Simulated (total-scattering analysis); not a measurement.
# G(r) of liquid Si

The sample is liquid Si at 1800 K, 800 atoms in a periodic box. The method: classical molecular dynamics, Stillinger-Weber potential (Stillinger and Weber, Phys. Rev. B 31, 5262 (1985)). The density is 2.40 g/cm³, the mean pressure −1.7 GPa at fixed volume. All curves are averages over 8.4 ps. How it was made: 800 atoms placed at random at 2.4 g/cm³, melted at 2600 K for 8 ps, cooled at 50 K/ps.

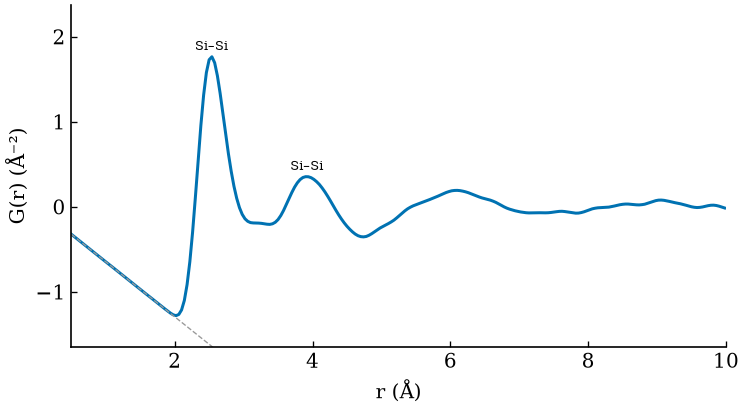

The first peak marks the nearest neighbours, whose g(r) is highest at 2.49 Å. Further peaks are lower, because the order fades with distance. The dashed line is −4πρ₀r, with 0.0515 atoms per Å³; G(r) runs along it at small r, where there are no pairs. The curve includes the broadening of a measurement up to Q = 22 Å⁻¹ with a Lorch window.

Values given without a source come from calculations.

The run (LAMMPS, dynamics of 91724 steps in all, Si, 800 atoms) took 3.8 min on 1 thread of Arm Neoverse V1, shared host.
